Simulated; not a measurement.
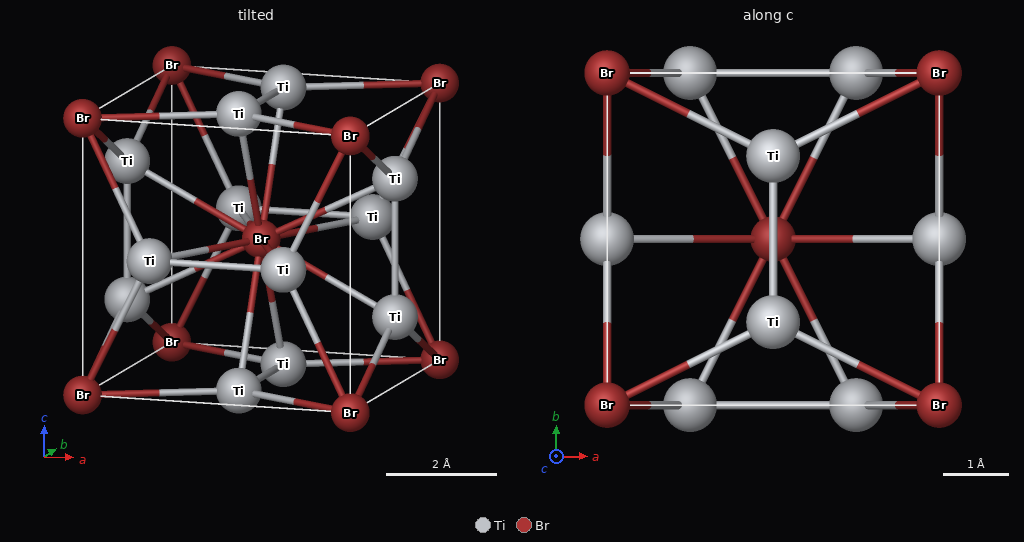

A ball-and-stick picture of a crystal structure, seen slightly off an axis and along the c axis. Thin lines show the conventional unit cell, with boundary atoms drawn in all their periodic places. Cell: a = 5.14 Å, b = 5.14 Å, c = 5.14 Å, α = 90.00°, β = 90.00°, γ = 90.00°.

Its origin is a structure type filled with these elements by a generator (whether the compound takes this form wasn't checked). Earlier steps of the study may have refined or changed the cell and positions. A calculation with the program used it as input.

### Caption:

The material is Ti$_{3}$Br. The lattice is primitive cubic and the space group Pm-3n (No. 223). Its structure type: Cr₃Si (A15) type. Counting shared atoms by their share gives 6 Ti, 2 Br, or 8 atoms. Each Ti atom is coordinated by four Br and two Ti (about 2.9 Å to Br, 2.6 Å to Ti). Br is linked to twelve Ti at about 2.9 Å. Not all metal-metal contacts are counted. The bonds build a three-dimensional framework.

All computed values are from the program, DFT PBE, scalar-relativistic, plane waves, PAW. Settings: 420 eV cutoff, an 8×8×8 k-point grid, Gaussian smearing of 0.1 eV, no spin polarisation.

### What does the calculation say: metal or gapped?

A metal: bands cross the Fermi level.

### What net charge does each kind of atom have (Bader)?

Ti +0.37 e; Br -1.11 e.

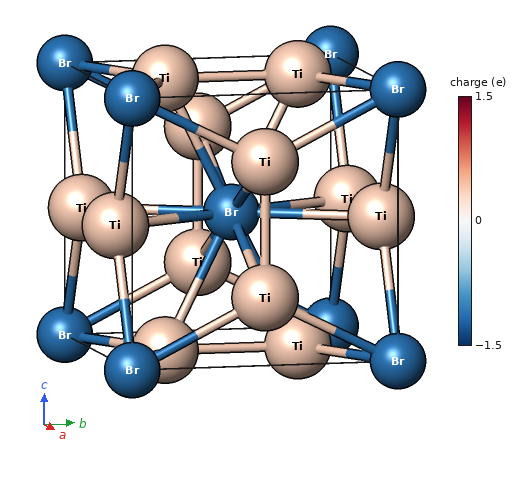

The atoms coloured by those charges. The run's cell of 8 atoms is drawn.

### Is this an equilibrium geometry for the method given?

Yes. All forces vanish to within 0.01 eV/Å. The pressure is 0.0 GPa, close to zero.

Cost: the PBE single point behind this (8 atoms in its input) took 43 s of wall time on one thread of AMD EPYC 9R45 (Zen 5), with a peak memory of 0.73 GiB. The command was `dft run input.yaml --threads 1 --pin off --max-ram 2560MiB --backend cpu --events-out ev --progress --plain --runs-dir out`. The host was shared with other jobs. The program was a development build.
